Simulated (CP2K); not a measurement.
# Near-edge X-ray absorption of 4-chloropyridine by TDDFT

Where do the core excitations of 4-chloropyridine lie (Cl L₂,₃ edge), and which settings decide that?

Method: linear-response TDDFT with core-valence separation, all-electron GAPW, in CP2K 2026.2.

## Step 1: Starting point

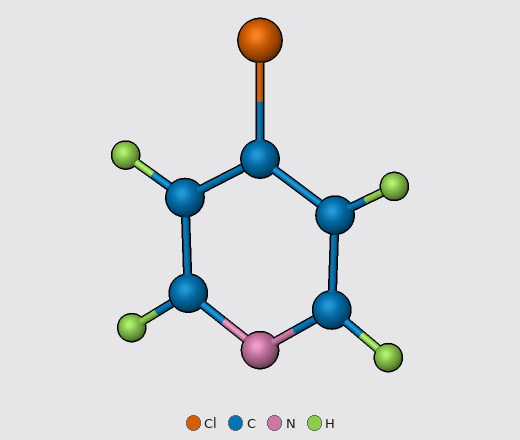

The cell as given, tilted (chlorine orange, carbon blue, nitrogen pink, hydrogen green).

Bond lengths: Cl1–C2 1.721 Å, C2–C3 1.388 Å, C3–C4 1.382 Å, C4–N5 1.351 Å, N5–C6 1.351 Å, C2–C7 1.388 Å, C6–C7 1.382 Å, C3–H8 1.083 Å, C4–H9 1.086 Å, C6–H10 1.087 Å, C7–H11 1.083 Å. Angles: Cl1–C2–C3 119.7°, Cl1–C2–C7 119.7°, C3–C2–C7 120.5°, C2–C3–C4 117.5°, C2–C3–H8 121.7°, C4–C3–H8 120.7°, C3–C4–N5 123.7°, C3–C4–H9 121.1°, N5–C4–H9 115.2°, C4–N5–C6 117.1°, N5–C6–C7 123.7°, N5–C6–H10 115.2°, C7–C6–H10 121.1°, C2–C7–C6 117.5°.

## Step 2: Relaxing the start structure

The start structure is a rough guess, built from the bonding pattern.

Input file run.inp:

```
&GLOBAL
  PROJECT mol
  RUN_TYPE GEO_OPT
  PRINT_LEVEL LOW
  PREFERRED_DIAG_LIBRARY SCALAPACK
&END GLOBAL
&MOTION
  &GEO_OPT
    OPTIMIZER BFGS
    MAX_ITER 60
    MAX_FORCE 6.0E-4
    MAX_DR 6.0E-3
    RMS_DR 3.0E-3
  &END GEO_OPT
&END MOTION
&FORCE_EVAL
  &DFT
    BASIS_SET_FILE_NAME BASIS_MOLOPT_UZH
    POTENTIAL_FILE_NAME POTENTIAL_UZH
    CHARGE 0
    &MGRID
      CUTOFF 320
      REL_CUTOFF 40
    &END MGRID
    &SCF
      EPS_SCF 1.0E-6
      MAX_SCF 60
    &END SCF
    &XC
      &XC_FUNCTIONAL PBE
      &END XC_FUNCTIONAL
    &END XC
  &END DFT
  &SUBSYS
    &CELL
      ABC 12 12 12
      PERIODIC XYZ
    &END CELL
    &TOPOLOGY
      &CENTER_COORDINATES
      &END CENTER_COORDINATES
    &END TOPOLOGY
    &COORD
      Cl   -1.686000    2.273800    0.140200
      C    -0.662300    0.893200    0.055100
      C    -1.221400   -0.373100   -0.053400
      C    -0.357000   -1.449500   -0.118400
      N     0.988400   -1.333000   -0.082200
      C     1.494900   -0.085100    0.023800
      C     0.716200    1.054400    0.095400
      H    -2.294000   -0.521400   -0.086500
      H    -0.731500   -2.465800   -0.204000
      H     2.579500   -0.026400    0.050300
      H     1.173200    2.033000    0.179700
    &END COORD
    &KIND Cl
      BASIS_SET TZV2P-MOLOPT-PBE-GTH-q7
      POTENTIAL GTH-PBE-q7
    &END KIND
    &KIND C
      BASIS_SET TZV2P-MOLOPT-PBE-GTH-q4
      POTENTIAL GTH-PBE-q4
    &END KIND
    &KIND N
      BASIS_SET TZV2P-MOLOPT-PBE-GTH-q5
      POTENTIAL GTH-PBE-q5
    &END KIND
    &KIND H
      BASIS_SET TZV2P-MOLOPT-PBE-GTH-q1
      POTENTIAL GTH-PBE-q1
    &END KIND
  &END SUBSYS
&END FORCE_EVAL
```

On the command line:

```bash
$ OMP_NUM_THREADS=2 cp2k.psmp -i run.inp -o run.out
```

Numbers of over 12 decimals in the logs are rounded to 6 here.

What it wrote:

```text
 [... set-up and first SCF ...]
    17 DIIS/Diag.  0.46E-06    1.3     0.00000069       -55.7270219717 -1.17E-12
  *** SCF run converged in    17 steps ***
  Electronic density on regular grids:        -36.0000000000        0.0000000000
  Core density on regular grids:               35.9999999973       -0.0000000027
  Total charge density on r-space grids:       -0.0000000027
  Total charge density g-space grids:          -0.0000000027
  Overlap energy of the core charge distribution:               2.72171e-06
[...]
Total charge density on r-space grids:       -0.0000000026
  Total charge density g-space grids:          -0.0000000026
  Overlap energy of the core charge distribution:               2.27432e-06
  Self energy of the core charge distribution:               -130.832984
  Core Hamiltonian energy:                                     37.719789
  Hartree energy:                                              52.895365
  Exchange-correlation energy:                                -15.510365
  Total energy:                                               -55.728193
 ENERGY| Total FORCE_EVAL ( QS ) energy [hartree]            -55.728193
```

Wall time 3.9 min (2 threads of Arm Neoverse V1, shared host); peak memory 1 GiB; 6.6 min of CPU time.

The optimisation converged. Bond lengths (Å): Cl1–C2 1.739, C2–C3 1.395, C2–C7 1.395, C3–C4 1.398, C4–N5 1.345, N5–C6 1.344, C6–C7 1.398, C–H 1.088 to 1.093.

## Step 3: Cl L₂,₃ edge, PBEh(45%), aug-pc-1

One atom of each bonding pattern is excited: Cl1 (bonded to C).

Input file run.inp:

```
&GLOBAL
  PROJECT mol
  RUN_TYPE ENERGY
  PRINT_LEVEL LOW
  PREFERRED_DIAG_LIBRARY SCALAPACK
&END GLOBAL
&FORCE_EVAL
  &DFT
    BASIS_SET_FILE_NAME EMSL_BASIS_SETS
    POTENTIAL_FILE_NAME POTENTIAL
    AUTO_BASIS RI_XAS MEDIUM
    CHARGE 0
    &MGRID
      CUTOFF 300
      REL_CUTOFF 50
      NGRIDS 5
    &END MGRID
    &QS
      METHOD GAPW
    &END QS
    &POISSON
      PERIODIC NONE
      PSOLVER WAVELET
    &END POISSON
    &SCF
      SCF_GUESS ATOMIC
      EPS_SCF 1.0E-07
      MAX_SCF 60
    &END SCF
    &RELATIVISTIC
      METHOD ZORA
      ZORA_TYPE MP
      TRANSFORMATION ATOM
    &END RELATIVISTIC
    &XC
      &XC_FUNCTIONAL
        &HYB_GGA_XC_PBEH
          _BETA 0.45
        &END HYB_GGA_XC_PBEH
      &END XC_FUNCTIONAL
      &HF
        FRACTION 0.45
        &MEMORY
          MAX_MEMORY 4800
        &END MEMORY
      &END HF
    &END XC
    &XAS_TDP
      &DONOR_STATES
        DEFINE_EXCITED BY_INDEX
        ATOM_LIST 1
        STATE_TYPES 2p
        N_SEARCH 11
        LOCALIZE
      &END DONOR_STATES
      TAMM_DANCOFF T
      N_EXCITED 16
      EXCITATIONS RCS_SINGLET
      EXCITATIONS RCS_TRIPLET
      SOC
      GRID Cl 150 200
      &KERNEL
        RI_REGION 3
        &XC_FUNCTIONAL
          &HYB_GGA_XC_PBEH
            _BETA 0.45
          &END HYB_GGA_XC_PBEH
        &END XC_FUNCTIONAL
        &EXACT_EXCHANGE
          FRACTION 0.45
        &END EXACT_EXCHANGE
      &END KERNEL
    &END XAS_TDP
    &LOCALIZE
    &END LOCALIZE
  &END DFT
  &SUBSYS
    &CELL
      ABC 13 13 13
      PERIODIC NONE
    &END CELL
    &TOPOLOGY
      &CENTER_COORDINATES
      &END CENTER_COORDINATES
    &END TOPOLOGY
    &COORD
      Cl   -1.690351    2.310871    0.116398
      C    -0.664862    0.908531    0.043865
      C    -1.223631   -0.365643   -0.060679
      C    -0.348593   -1.455136   -0.110360
      N     0.991568   -1.355050   -0.065348
      C     1.496350   -0.112979    0.033537
      C     0.722427    1.050140    0.092061
      H    -2.301947   -0.506886   -0.100941
      H    -0.753016   -2.467084   -0.190082
      H     2.585793   -0.038089    0.069657
      H     1.186263    2.031325    0.171892
    &END COORD
    &KIND Cl
      BASIS_SET aug-pc-1
      POTENTIAL ALL
    &END KIND
    &KIND C
      BASIS_SET aug-pc-1
      POTENTIAL ALL
    &END KIND
    &KIND N
      BASIS_SET aug-pc-1
      POTENTIAL ALL
    &END KIND
    &KIND H
      BASIS_SET aug-pc-1
      POTENTIAL ALL
    &END KIND
  &END SUBSYS
&END FORCE_EVAL
```

What it wrote:

```text
[banner, memory and clock lines left out]
 [... set-up lines ...]
 [... banner ...]
 TOTAL NUMBERS AND MAXIMUM NUMBERS
  Total number of            - Atomic kinds:                                   4
                             - Atoms:                                         11
                             - Shell sets:                                    76
                             - Shells:                                        85
                             - Primitive Cartesian functions:                141
                             - Cartesian basis functions:                    215
                             - Spherical basis functions:                    201
  Maximum angular momentum of the orbital basis functions:                     2
 SCF PARAMETERS         Density guess:                                    ATOMIC
                        max_scf:                                              60
                        max_scf_history:                                       0
                        max_diis:                                              4
                        eps_scf:                                        1.00E-07
                        eps_scf_history:                                0.00E+00
                        eps_diis:                                       1.00E-01
                        eps_eigval:                                     1.00E-05
                        level_shift [a.u.]:                             0.000000
                        Mixing method:                           DIRECT_P_MIXING
                        No outer SCF
 Extrapolation method: initial_guess
 Number of electrons:                                                         58
 Number of occupied orbitals:                                                 29
 Number of molecular orbitals:                                                29
 Number of orbital functions:                                                201
 Number of independent orbital functions:                                    201
 SCF WAVEFUNCTION OPTIMIZATION
  Step     Update method      Time    Convergence         Total energy    Change
     1 P_Mix/Diag. 0.40E+00   19.5     2.02900318      -711.7160991987 -7.12E+02
     2 P_Mix/Diag. 0.40E+00    3.5     1.23404774      -710.6367691468  1.08E+00
     3 P_Mix/Diag. 0.40E+00    3.5     0.63820194      -710.1390496771  4.98E-01
     4 P_Mix/Diag. 0.40E+00    3.5     0.32893840      -709.8968187498  2.42E-01
     5 P_Mix/Diag. 0.40E+00    3.5     0.15245178      -709.7724133630  1.24E-01
     6 P_Mix/Diag. 0.40E+00    3.6     0.06420705      -709.7055447249  6.69E-02
     7 DIIS/Diag.  0.28E-02    3.6     0.04840024      -709.6683214428  3.72E-02
     8 DIIS/Diag.  0.48E-03    3.6     0.00250039      -709.6168593961  5.15E-02
     9 DIIS/Diag.  0.69E-03    3.6     0.00487246      -709.6168581925  1.20E-06
    10 DIIS/Diag.  0.24E-03    3.6     0.00205153      -709.6168604511 -2.26E-06
    11 DIIS/Diag.  0.35E-04    3.5     0.00020633      -709.6168606066 -1.56E-07
    12 DIIS/Diag.  0.15E-04    3.6     0.00003040      -709.6168606105 -3.86E-09
    13 DIIS/Diag.  0.11E-04    3.5     0.00001551      -709.6168606107 -2.68E-10
    14 DIIS/Diag.  0.27E-05    3.5     0.00000758      -709.6168606109 -1.34E-10
    15 DIIS/Diag.  0.10E-05    3.6     0.00000212      -709.6168606109 -2.01E-11
    16 DIIS/Diag.  0.73E-06    3.6     0.00000069      -709.6168606109  1.14E-13
    17 DIIS/Diag.  0.11E-06    3.6     0.00000036      -709.6168606109 -1.02E-12
    18 DIIS/Diag.  0.81E-07    3.5     0.00000013      -709.6168606109  0.00E+00
    19 DIIS/Diag.  0.39E-07    3.5     0.00000002      -709.6168606109  4.55E-13
  *** SCF run converged in    19 steps ***
  Electronic density on regular grids:        -40.4799286583       17.5200713417
  Core density on regular grids:               58.0000000000       -0.0000000000
  Hard and soft densities (Lebedev):         -341.8986752363     -324.3786039266
  Total Rho_soft + Rho1_hard - Rho1_soft      -57.9999999680
  Total charge density (r-space):               0.0000000320
  Total Rho_soft + Rho0_soft (g-space):        -0.0000006320
  Overlap energy of the core charge distribution:               8.97324e-06
  Self energy of the core charge distribution:               -397.847632
  Core Hamiltonian energy:                                   -309.988332
  Hartree energy:                                             131.324570
  Exchange-correlation energy:                                -11.444839
  Hartree-Fock Exchange energy:                               -27.642393
  GAPW| Exc from hard and soft atomic rho1:                   -24.256855
  GAPW| local Eh = 1 center integrals:                        -69.761389
  Total energy:                                              -709.616861
  !===========================================================================!
  !                              XAS TDP                                      !
  !    Starting TDDFPT driven X-rays absorption spectroscopy calculations     !
  !===========================================================================!
  # Create and initialize the XAS_TDP environment
 LOCALIZE| The spread relative to a set of orbitals is computed
 LOCALIZE| Orbitals to be localized: Those with index between          1 and       11
 LOCALIZE| Spread defined by the Berry phase operator
 LOCALIZE| Optimal unitary transformation generated by Jacobi algorithm
  XAS_TDP| Reference calculation: Restricted Closed-Shell Kohn-Sham
  XAS_TDP| Tamm-Dancoff Approximation (TDA): On
  XAS_TDP| Transition Dipole Representation: VELOCITY
  XAS_TDP| EPS_PGF_XAS: 1.0E-05 (= EPS_PGF_ORB)
  XAS_TDP| EPS_FILTER: 1.0E-10
  XAS_TDP| Radial Grid(s) Info: Kind,  na,  nr
                                  Cl, 150, 200
  XAS_TDP| RI Region's Radius:  3.00 Ang
  XAS_TDP| XC Kernel Functional(s) used for the kernel:
 [... set-up lines ...]
  XAS_TDP| Exact Exchange Kernel: Yes
  EXACT_EXCHANGE| Scale: 0.450
  EXACT_EXCHANGE| Potential : Coulomb
  EXACT_EXCHANGE| EPS_SCREENING: 1.0E-08
  XAS_TDP| Overlap matrix occupation:  1.00
  # Localizing core orbitals for better identification
    Spread Functional     sum_in -w_i ln(|z_in|^2)    sum_in w_i(1-|z_in|^2)
                          sum_in w_i(1-|z_in|^2)/n
    Initial Spread (Berry) :                 8.7726153807        8.4569107576
                                             0.7688100689
    Localization by iterative Jacobi rotation
    Localization  for spin   1 converged in   3662 iterations
    Spread Functional     sum_in -w_i ln(|z_in|^2)    sum_in w_i(1-|z_in|^2)
                          sum_in w_i(1-|z_in|^2)/n
    Total Spread (Berry) :                   1.2491483785        1.2473213319
                                             0.1133928484
  # Diagonalize localized MOs wrt the KS matrix in the subspace of each excited
    atom for better donor state identification.
  # Assign the relevant subset of the   11  lowest energy MOs to excited atoms
                    Associated    Associated        Distance to   MO spread (Ang^2)
  Spin  MO index    atom index     atom kind    MO center (Ang)   -w_i ln(|z_ij|^2)
     1         1             1            Cl          1.521E-06           3.130E-03
     1         8             1            Cl          1.576E-03           6.536E-02
     1         9             1            Cl          1.480E-03           5.754E-02
     1        10             1            Cl          1.849E-05           5.746E-02
     1        11             1            Cl          1.949E-05           5.743E-02
  # Integrating the xc kernel on the atomic grids ...
      Excited atom, natoms in RI_REGION:
                 1                    6
  # Computing the RI 3-center Coulomb integrals ...
  # Computing the RI 3-center Exchange integrals for batch    1(/   1) of 1 atoms of kind: Cl
  # Start of calculations for donor state of type 2p for atom   1 of kind Cl
    The following localized MO(s) have been associated with the donor state(s)
    based on the overlap with the components of a minimal STO basis:
                                             Spin   MO index     overlap(sum)
                                                1          9          1.44564
                                                1         10          1.43427
                                                1         11          1.08000
    The next best overlap for spin 1 is 0.00885 for MO with index    8
    Mulliken population analysis retricted to the associated MO(s) yields:
                                                  Spin  MO index     charge
                                                     1         9      1.001
                                                     1        10      1.001
                                                     1        11      1.001
    Calculations done:
    First singlet XAS excitation energy (eV):                200.034660
    First triplet XAS excitation energy (eV):                199.794289
    First SOC XAS excitation energy (eV):                    199.273629
  !===========================================================================!
  !     End of TDDFPT driven X-rays absorption spectroscopy calculations      !
  !===========================================================================!
 ENERGY| Total FORCE_EVAL ( QS ) energy [hartree]           -709.616861
```

Elapsed: 94 s, on 2 threads; peak memory 2.1 GiB; 2.7 min of CPU time.

201 basis functions. The leading line of an atom is its first one with 35 % of the strongest within 2.5 eV of its lowest line over the strength cut. The first lines with a strength over 0.0003, states within 0.01 eV together:

```
             atom  energy (eV)  states  strength, one atom
Cl1 (bonded to C)       199.43       2              0.0073
                        200.57       1              0.0003
                        200.94       2              0.0049
                        201.87       2              0.0010
                        201.99       2              0.0007
                        202.03       1              0.0014
                        202.12       1              0.0004
```

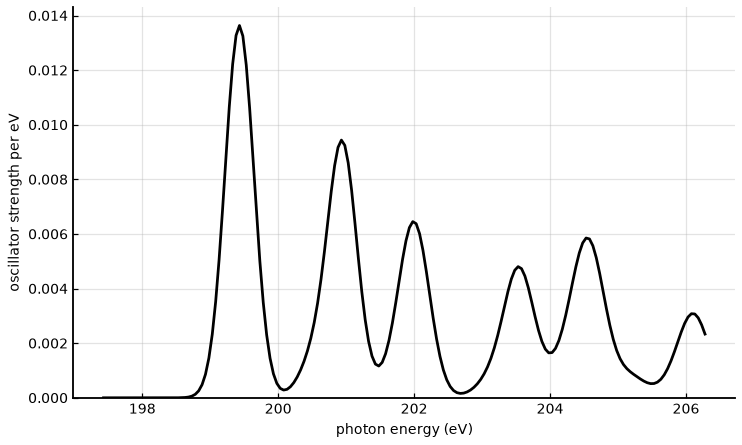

The Cl L₂,₃ spectrum of all atoms, Gaussian full width 0.5 eV.

## Step 4: GW2X correction, Cl L₂,₃ edge

Changed: GW2X switched on. The orbitals of the earlier run with this functional and basis are copied in, so most of the SCF is skipped.

Changes to run.inp since step 3:

```diff
@@ -25,3 +25,3 @@
     &SCF
-      SCF_GUESS ATOMIC
+      SCF_GUESS RESTART
       EPS_SCF 1.0E-07
@@ -72,2 +72,4 @@
       &END KERNEL
+      &GW2X
+      &END GW2X
     &END XAS_TDP
```

What it wrote:

```text
 [... SCF ...]
 Total energy:                                              -709.616861
 [...]
  # Start of calculations for donor state of type 2p for atom   1 of kind Cl
    The following localized MO(s) have been associated with the donor state(s)
    based on the overlap with the components of a minimal STO basis:
                                             Spin   MO index     overlap(sum)
                                                1          9          1.44564
                                                1         10          1.43427
                                                1         11          1.08000
    The next best overlap for spin 1 is 0.00885 for MO with index    8
    Mulliken population analysis retricted to the associated MO(s) yields:
                                                  Spin  MO index     charge
                                                     1         9      1.001
                                                     1        10      1.001
                                                     1        11      1.001
    - GW2X correction for donor MO with spin  1 and MO index    9:
                             iteration                convergence (eV)
                                     1                        9.924609
                                     2                        1.118901
                                     3                        0.006505
      Final GW2X shift for this donor MO (eV):   3.530699
    - GW2X correction for donor MO with spin  1 and MO index   10:
                             iteration                convergence (eV)
                                     1                        9.973671
[...]
Final GW2X shift for this donor MO (eV):   3.614058
    - GW2X correction for donor MO with spin  1 and MO index   11:
                             iteration                convergence (eV)
[...]
2                        1.135126
                                     3                        0.006705
      Final GW2X shift for this donor MO (eV):   3.616721
    Calculations done:
    First singlet XAS excitation energy (eV):                203.651380
    First triplet XAS excitation energy (eV):                203.340482
    First SOC XAS excitation energy (eV):                    202.840296
    Ionization potentials for XPS (GW2X + SOC):              208.883359
                                                             207.448986
                                                             207.305800
  !===========================================================================!
  !     End of TDDFPT driven X-rays absorption spectroscopy calculations      !
  !===========================================================================!
 ENERGY| Total FORCE_EVAL ( QS ) energy [hartree]           -707.700313
```

Run time: 33 s. Hardware: 2 threads; peak memory 2.2 GiB; 56 s of CPU time.

The closing ENERGY line (-707.700 Ha) differs from the SCF total energy (-709.617 Ha); it is printed after the GW2X step and isn't used here.

The lowest line over the strength cut lies at 203.03 eV, against 199.43 eV (PBEh(45%), aug-pc-1).

Core ionisation energies at this level: Cl1 207.31/207.45/208.88 eV; the 2p½ level lies 1.51 eV above the 2p3/2 pair.

[end of part 1 of 2]

[Banner, clock and machine lines of the logs are left out without a mark of their own.]

[Logs are printed without paths, hosts, clocks, repeated set-up lines and the standing remarks that a program may print on its own settings, such as how far it seeks lower states.]

[Hosts, paths, dates, database ids (printed as entryN), source tags and the programs' standing remarks are cut or masked in the printed files.]
